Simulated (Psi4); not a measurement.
# [C2H2Cl2]+ (SMILES [CH2+][C](Cl)Cl) at U-r2SCAN/aug-cc-pVDZ

Aim: the vertical doublet–quartet gap of [C2H2Cl2]+ at U-r2SCAN/aug-cc-pVDZ, from 2 runs. The job is set up through a Python script.

The calculation is run with Psi4 1.11.

**1. The molecule**

The species is [C2H2Cl2]+ (6 atoms), meant as a doublet with charge +1. As SMILES, `[CH2+][C](Cl)Cl`. The shape is that of a GFN2-xTB optimisation. This is one conformer, not always the lowest.

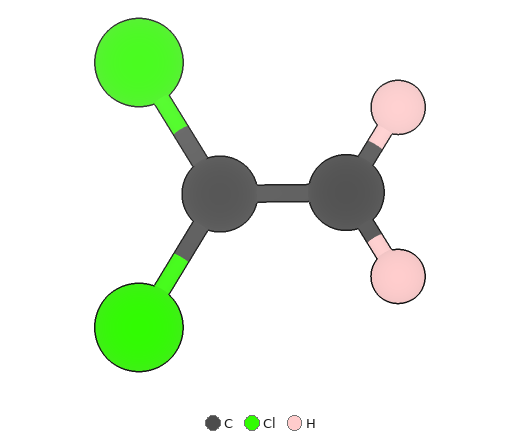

Viewed from a chosen angle; carbon dark grey, chlorine green, hydrogen pink.

**2. Energy and forces at U-r2SCAN/aug-cc-pVDZ**

The input, c2h2cl2.xyz:

```xyz
6
C2H2Cl2
C      0.019560     0.788170    -0.001230
C     -0.014450    -0.578490     0.001010
Cl     0.272620    -1.459680     1.421360
Cl    -0.344760    -1.449540    -1.416220
H     -0.162880     1.352790    -0.907940
H      0.229910     1.346750     0.903020
```

The input, c2h2cl2.py:

```python
import psi4

psi4.set_memory(1600000000)
psi4.set_num_threads(1)
psi4.set_output_file('run.log', False)

with open('c2h2cl2.xyz') as f:
    atoms = ''.join(f.readlines()[2:])
m = psi4.geometry('1 2\n' + atoms + 'symmetry c1')

psi4.set_options({
    'basis': 'aug-cc-pVDZ',
    'reference': 'uks',
    'puream': True,
    'e_convergence': 1e-09,
    'd_convergence': 1e-08,
    'scf_type': 'pk',
    'dft_radial_points': 99,
    'dft_spherical_points': 590,
    'maxiter': 200,
})

E, wfn = psi4.gradient("r2scan", return_wfn=True)
psi4.oeprop(wfn, "DIPOLE", "QUADRUPOLE", "LOWDIN_CHARGES", title="R2SCAN")
print('gradient / Eh bohr^-1')
print(E.np.round(6))
print(f'energy = {wfn.energy():.10f} Eh')
```

On the command line:

```sh
$ python c2h2cl2.py
```

run.log:

```text
[...]
  Running in c1 symmetry.
[...]
  Nuclear repulsion =  190.955484508125068
[...]
  Multiplicity = 2
[...]
  Nalpha       = 24
  Nbeta        = 23
[...]
    Number of basis functions: 118
[...]
   @UKS iter   1:  -996.76693131050638    7.61706e-01   7.90837e-03 ADIIS/DIIS
[...]
   @UKS iter  15:  -997.35052279310196   -6.93490e-12   7.91565e-09 DIIS
[...]
   @S^2 Observed:                7.555855395E-01
[...]
    Orbital Energies [Eh]
    ---------------------
    Alpha Occupied:
       1A   -101.487168     2A   -101.487156     3A    -10.451796
       4A    -10.358351     5A     -9.647972     6A     -9.647956
       7A     -7.393450     8A     -7.393439     9A     -7.386708
      10A     -7.386701    11A     -7.380891    12A     -7.380881
      13A     -1.155016    14A     -1.061234    15A     -0.990470
      16A     -0.798353    17A     -0.719136    18A     -0.700949
      19A     -0.650285    20A     -0.627350    21A     -0.555929
      22A     -0.554575    23A     -0.526868    24A     -0.513898
    Alpha Virtual:
      25A     -0.325927    26A     -0.254275    27A     -0.206932
[...]
  @UKS Final Energy:  -997.35052279310196
   => Energetics <=
    Nuclear Repulsion Energy =            190.9554845081250676
    One-Electron Energy =               -1741.7206709931690511
    Two-Electron Energy =                 621.0414676953153048
    DFT Exchange-Correlation Energy =     -67.6268040033732092
    Empirical Dispersion Energy =           0.0000000000000000
    VV10 Nonlocal Energy =                  0.0000000000000000
    Total Energy =                       -997.3505227931019590
[...]
  -Total Gradient:
     Atom            X                  Y                   Z
    ------   -----------------  -----------------  -----------------
       1       -0.000761954411    -0.032061230437     0.000219976579
       2        0.001103484763     0.045462534245    -0.000125926184
       3        0.001558544987    -0.006668193448     0.007888728058
       4       -0.001882410085    -0.006657440876    -0.007889210552
       5        0.001447365705    -0.000801738841     0.006728679189
       6       -0.001501450851    -0.000751303120    -0.006819647285
[...]
 Multipole Moments:
 ------------------------------------------------------------------------------------
     Multipole            Electronic (a.u.)      Nuclear  (a.u.)        Total (a.u.)
 ------------------------------------------------------------------------------------
 L = 1.  Multiply by 2.5417464519 to convert [e a0] to [Debye]
 Dipole X            :         -0.0973404            0.1299774            0.0326370
 Dipole Y            :         -3.9234588            5.2382543            1.3147956
 Dipole Z            :          0.0070815           -0.0093967           -0.0023152
 Magnitude           :                                                    1.3152026
 L = 2.  Multiply by 1.3450342976 to convert [e a0^2] to [Debye ang]
 Quadrupole XX       :        -36.9011476           11.9294066          -24.9717410
 Quadrupole XY       :         -2.9944101            3.2022627            0.2078526
[...]
```

On the terminal:

```text
gradient / Eh bohr^-1
[[-0.000762 -0.032061  0.00022 ]
 [ 0.001103  0.045463 -0.000126]
 [ 0.001559 -0.006668  0.007889]
 [-0.001882 -0.006657 -0.007889]
 [ 0.001447 -0.000802  0.006729]
 [-0.001501 -0.000751 -0.00682 ]]
energy = -997.3505227931 Eh
```

Wall time 1.8 min (1 thread of AMD EPYC 9R45 (Zen 5), shared host); peak memory 0.8 GiB.

**3. The quartet: the energy at U-r2SCAN/aug-cc-pVDZ**

The input, c2h2cl2.py:

```python
import psi4

psi4.set_memory('1600 MB')
psi4.set_num_threads(1)
psi4.set_output_file('c2h2cl2.out', False)

m = psi4.geometry("""
1 4
C      0.019560     0.788170    -0.001230
C     -0.014450    -0.578490     0.001010
Cl     0.272620    -1.459680     1.421360
Cl    -0.344760    -1.449540    -1.416220
H     -0.162880     1.352790    -0.907940
H      0.229910     1.346750     0.903020
units angstrom
symmetry c1
no_reorient
no_com
""")

options = {'basis': 'aug-cc-pVDZ', 'reference': 'uks', 'puream': True, 'e_convergence': 1e-09, 'd_convergence': 1e-08, 'scf_type': 'pk', 'dft_radial_points': 99, 'dft_spherical_points': 590, 'maxiter': 200}
psi4.set_options(options)

energy_value, wavefunction = psi4.energy("r2scan", molecule=m, return_wfn=True)
psi4.oeprop(wavefunction, "MULLIKEN_CHARGES", "DIPOLE", "WIBERG_LOWDIN_INDICES")
print('E =', round(energy_value, 9))
```

On the command line:

```sh
$ python c2h2cl2.py
```

c2h2cl2.out:

```text
[...]
  Running in c1 symmetry.
[...]
  Nuclear repulsion =  190.955484508125068
[...]
  Multiplicity = 4
[...]
  Nalpha       = 25
  Nbeta        = 22
[...]
    Number of basis functions: 118
[...]
   @UKS iter   1:  -996.21504216305448    1.31359e+00   9.72082e-03 ADIIS/DIIS
[...]
   @UKS iter  16:  -997.15372133379140   -7.16227e-12   5.91891e-09 DIIS
[...]
   @S^2 Observed:                3.762924238E+00
[...]
    Orbital Energies [Eh]
    ---------------------
    Alpha Occupied:
       1A   -101.537863     2A   -101.537826     3A    -10.393529
       4A    -10.288992     5A     -9.694730     6A     -9.694691
       7A     -7.440111     8A     -7.440073     9A     -7.436324
      10A     -7.436285    11A     -7.428747    12A     -7.428712
      13A     -1.174363    14A     -1.097919    15A     -0.971947
      16A     -0.805244    17A     -0.725083    18A     -0.689215
      19A     -0.663848    20A     -0.616441    21A     -0.599919
      22A     -0.583677    23A     -0.581194    24A     -0.511273
      25A     -0.333709
    Alpha Virtual:
[...]
  @UKS Final Energy:  -997.15372133379140
   => Energetics <=
    Nuclear Repulsion Energy =            190.9554845081250676
    One-Electron Energy =               -1740.7827782031283732
    Two-Electron Energy =                 620.3217835427974478
    DFT Exchange-Correlation Energy =     -67.6482111815854523
    Empirical Dispersion Energy =           0.0000000000000000
    VV10 Nonlocal Energy =                  0.0000000000000000
    Total Energy =                       -997.1537213337913954
[...]
 Multipole Moments:
 ------------------------------------------------------------------------------------
     Multipole            Electronic (a.u.)      Nuclear  (a.u.)        Total (a.u.)
 ------------------------------------------------------------------------------------
 L = 1.  Multiply by 2.5417464519 to convert [e a0] to [Debye]
 Dipole X            :          2.0961853           -2.1329150           -0.0367297
 Dipole Y            :         84.4961229          -85.9808757           -1.4847528
 Dipole Z            :         -0.1504328            0.1533324            0.0028996
 Magnitude           :                                                    1.4852099
[...]
  Mulliken Charges: (a.u.)
   Center  Symbol    Alpha    Beta     Spin     Total
       1     C     3.17667  1.99325  1.18343  0.83008
       2     C     3.27693  2.61132  0.66562  0.11175
       3    CL     8.68198  8.07362  0.60836  0.24440
       4    CL     8.68193  8.07387  0.60805  0.24420
       5     H     0.59111  0.62376 -0.03265 -0.21487
       6     H     0.59138  0.62418 -0.03280 -0.21556
   Total alpha = 25.00000, Total beta = 22.00000, Total charge =  1.00000
  Wiberg Bond Indices using Orthogonal Lowdin Orbitals:
[...]
```

The script printed:

```text
E = -997.153721334
```

Run time: 89 s. Hardware: 1 thread of AMD EPYC 9R45 (Zen 5), shared host; peak memory 0.81 GiB.

**4. Results**

Level: U-r2SCAN/aug-cc-pVDZ.

| quantity | value |
| --- | --- |
| doublet: total energy | -997.35052 Eh |
| doublet: HOMO energy (highest over α and β) | -13.98 eV |
| doublet: LUMO energy (lowest over α and β) | -12.31 eV |
| doublet: ⟨S²⟩ | 0.756 |
| doublet: largest force on an atom | 2.338 eV/Å |
| quartet: total energy | -997.15372 Eh |
| quartet: HOMO energy (highest over α and β) | -9.08 eV |
| quartet: ⟨S²⟩ | 3.763 |
| vertical energy of the quartet above the doublet | 5.355 eV |

At this shape the quartet lies 5.36 eV (517 kJ/mol) above the doublet. The largest force (doublet) is 2.34 eV/Å: the shape isn't a stationary point for this species at this level. Mulliken charges (quartet) run from -0.22 on H6 to +0.83 on C1; in a basis this large or diffuse they mean little.
